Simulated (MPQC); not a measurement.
**AlH2O (SMILES [O][AlH2]) at 3 levels**

Wanted: a comparison of 3 runs (UHF/STO-3G, UHF/3-21G, UHF/def2-SVP) of AlH2O. 

Program for the calculation: MPQC 2.3.1.

3 further runs of the same task are left out: 3 that didn't finish.

**1. The system as given**

AlH2O has 4 atoms, charge 0, and is taken as a doublet. SMILES: `[O][AlH2]`. The shape is that of a PBE0-D4/def2-TZVP optimisation.

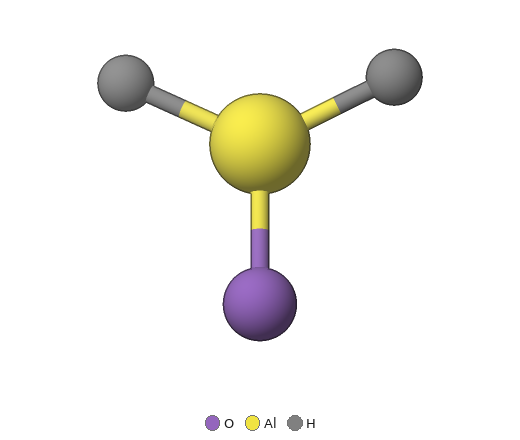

The structure, seen from a chosen angle (oxygen purple, aluminium yellow, hydrogen grey).

**2. Energy and gradient at UHF/STO-3G (run 1)**

Contents of mol.in:

```
molecule<Molecule>: (
   symmetry = c1
   unit = angstrom
   { atoms geometry } = {
      O  [ 0.062600      -0.856300       1.401400 ]
      Al [ 0.011300       0.029900      -0.080400 ]
      H  [ -1.149600      -0.360800      -1.076000 ]
      H  [ 1.131100       1.126800      -0.265300 ]
   }
)
basis<GaussianBasisSet>: (
   name = "STO-3G"
   molecule = $:molecule
   basisdir = "."
   puream = yes
)
mpqc: (
   checkpoint = no
   savestate = no
   restart = no
   do_energy = yes
   do_gradient = yes
   optimize = no
   mole<UHF>: (
      molecule = $:molecule
      basis = $:basis
      total_charge = 0
      multiplicity = 2
      memory = 1000000000
      print_evals = yes
      print_npa = yes
      maxiter = 120
      value_accuracy = 1e-08
      guess_wavefunction<UHF>: (
         molecule = $:molecule
         total_charge = 0
         multiplicity = 2
         memory = 1000000000
         value_accuracy = 1e-3
         basis<GaussianBasisSet>: (
            name = "3-21G"
            molecule = $:molecule
         )
      )
   )
)
```

The basis set STO-3G is read from a file made from the Basis Set Exchange's data (not shown).

The run is started by

```bash
$ mpqc mol.in > mol.out
```

The program printed:

```text
MPQC: Massively Parallel Quantum Chemistry
[...]
      USCF::init: total charge = 0
[...]
      iter     1 energy = -314.6047965178 delta = 2.84939e-01
[...]
  <S^2>      = 0.756200
  total scf energy = -314.0042835394
[...]
Value of the MolecularEnergy: -314.0042835394
  Gradient of the MolecularEnergy:
      1    0.0003812297
      2   -0.0066272018
      3    0.0110859931
      4    0.0006987767
      5   -0.0115408037
      6    0.0192952575
      7   -0.0347507070
      8   -0.0132275591
      9   -0.0273552875
     10    0.0336707005
     11    0.0313955645
     12   -0.0030259632
[...]
      symmetry = c1
[...]
      nbasis = 16
[...]
    nalpha = 12
    nbeta = 11
[...]
```

Wall time 0.16 s (1 thread of Arm Neoverse V2, shared host).

**3. Energy and gradient at UHF/3-21G (run 2)**

Contents of run.in:

```
% AlH2O
molecule<Molecule>: (
   symmetry = c1
   unit = angstrom
   { atoms geometry } = {
      O  [ 0.062600    -0.856300     1.401400 ]
      Al [ 0.011300     0.029900    -0.080400 ]
      H  [ -1.149600    -0.360800    -1.076000 ]
      H  [ 1.131100     1.126800    -0.265300 ]
   }
)
basis<GaussianBasisSet>: (
   name = "3-21G"
   molecule = $:molecule
   basisdir = "."
   puream = yes
)
mpqc: (
   checkpoint = no
   savestate = no
   restart = no
   do_energy = yes
   do_gradient = yes
   optimize = no
   mole<UHF>: (
      molecule = $:molecule
      basis = $:basis
      total_charge = 0
      multiplicity = 2
      memory = 1000000000
      print_evals = yes
      print_npa = yes
      maxiter = 120
      value_accuracy = 1e-08
      guess_wavefunction<ExtendedHuckelWfn>: (
         molecule = $:molecule
         total_charge = 0
         multiplicity = 2
         basis<GaussianBasisSet>: (
            name = "STO-3G"
            molecule = $:molecule
         )
      )
   )
)
```

The basis set 3-21G is read from a file made from the Basis Set Exchange's data (not shown).

The run is started by

```bash
$ mpqc -o run.out run.in
```

The program printed:

```text
MPQC: Massively Parallel Quantum Chemistry
[...]
  USCF::init: total charge = 0
[...]
  iter     1 energy = -289.1639088447 delta = 2.62854e-01
[...]
  <S^2>      = 0.756400
  total scf energy = -316.1791118289
[...]
Value of the MolecularEnergy: -316.1791118289
  Gradient of the MolecularEnergy:
      1   -0.0006190413
      2    0.0106631814
      3   -0.0178256557
      4    0.0005475556
      5   -0.0090967694
      6    0.0152181971
      7    0.0019522416
      8    0.0004691773
      9    0.0019812548
     10   -0.0018807559
     11   -0.0020355892
     12    0.0006262037
[...]
      symmetry = c1
[...]
      nbasis = 26
[...]
    nalpha = 12
    nbeta = 11
[...]
```

It took 0.3 s on 1 thread of Arm Neoverse V2, shared host.

**4. Energy and gradient at UHF/def2-SVP (run 3)**

Contents of job.in:

```
% AlH2O
molecule<Molecule>: (
    symmetry = c1
    unit = bohr
    { atoms geometry } = {
        O  [ 0.11829686 -1.61817248 2.64826219 ]
        Al [ 0.02135391 0.05650281 -0.15193398 ]
        H  [ -2.17242915 -0.68181319 -2.03334531 ]
        H  [ 2.13746922 2.12934340 -0.50134434 ]
    }
)
basis<GaussianBasisSet>: (
    name = "def2-SVP"
    molecule = $:molecule
    basisdir = "."
    puream = yes
)
mpqc: (
    checkpoint = no
    savestate = no
    restart = no
    do_energy = yes
    do_gradient = yes
    optimize = no
    mole<UHF>: (
        molecule = $:molecule
        basis = $:basis
        total_charge = 0
        multiplicity = 2
        memory = 1000000000
        print_evals = yes
        print_npa = yes
        maxiter = 120
        value_accuracy = 1e-08
        guess_wavefunction<UHF>: (
            molecule = $:molecule
            total_charge = 0
            multiplicity = 2
            memory = 1000000000
            value_accuracy = 1e-3
            basis<GaussianBasisSet>: (
                name = "MINI (Huzinaga)"
                molecule = $:molecule
            )
        )
    )
)
```

The basis set def2-SVP is read from a file made from the Basis Set Exchange's data (not shown).

The run is started by

```bash
$ mpqc job.in > job.out
```

The program printed:

```text
MPQC: Massively Parallel Quantum Chemistry
[...]
      USCF::init: total charge = 0
[...]
      iter     1 energy = -315.6529288669 delta = 5.30353e-01
[...]
  <S^2>      = 0.756557
  total scf energy = -317.7843560544
[...]
Value of the MolecularEnergy: -317.7843560544
  Gradient of the MolecularEnergy:
      1   -0.0001957571
      2    0.0033496743
      3   -0.0055965622
      4    0.0002513287
      5   -0.0039751827
      6    0.0066514292
      7   -0.0024525748
      8   -0.0012666024
      9   -0.0013928927
     10    0.0023970031
     11    0.0018921108
     12    0.0003380257
[...]
      symmetry = c1
[...]
      nbasis = 42
[...]
    nalpha = 12
    nbeta = 11
[...]
```

Wall time 1.2 s (1 thread of Arm Neoverse V2, shared host).

**5. Overview of the runs**

| run | level | starting guess | energy (Eh) | ⟨S²⟩ | largest force (eV/Å) | wall time |
| --- | --- | --- | --- | --- | --- | --- |
| 1 | UHF/STO-3G | 3-21G | -314.004284 | 0.756 | 2.374 | 0.16 s |
| 2 | UHF/3-21G | huckel STO-3G | -316.179112 | 0.756 | 1.069 | 0.3 s |
| 3 | UHF/def2-SVP | MINI (Huzinaga) | -317.784356 | 0.757 | 0.399 | 1.2 s |

**6. Outcome**

| quantity | value |
| --- | --- |
| run 3: total energy | -317.78436 Eh |
| run 3: ⟨S²⟩ | 0.757 |
| run 3: largest force on an atom | 0.399 eV/Å |

In words: In run 1 the basis is minimal, so the values are rough. All runs together took 1.6 s, the longest 1.2 s.
